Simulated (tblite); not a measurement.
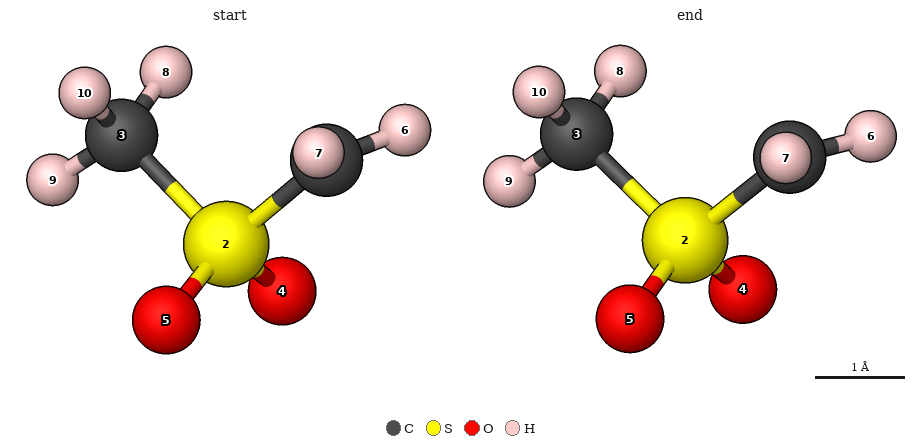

The structure of C₂H₅O₂S (multiplicity 2) before (left) and after (right) a relaxation, at one scale.

The picture is a ball-and-stick view, seen at a tilt.

These are results of GFN2-xTB geometry optimisation, gas phase (tblite), not measurements. 

Describe what moved and what it gained.

Answer. The atom that moves furthest after the best rigid fit is an H atom (0.11 Å). Largest moves by element: H 0.11 Å, C 0.07 Å, O 0.05 Å, S 0.05 Å. Some distances before and after: C–S 1.715 → 1.753 Å, C–S 1.793 → 1.814 Å, O–S 1.457 → 1.439 Å, C–H 1.094 → 1.082 Å. Among the angles between lasting bonds that change: C–S–C 101.8° → 105.0°, O–S–O 121.6° → 118.7°. The energy falls by 0.061 eV in 31 geometry steps. Cost: 0.11 s on 1 thread of INTEL(R) XEON(R) PLATINUM 8581C CPU @ 2.10GHz (shared host).

Hardware used: one thread of Intel Xeon Platinum 8581C. The machine was shared with other jobs.
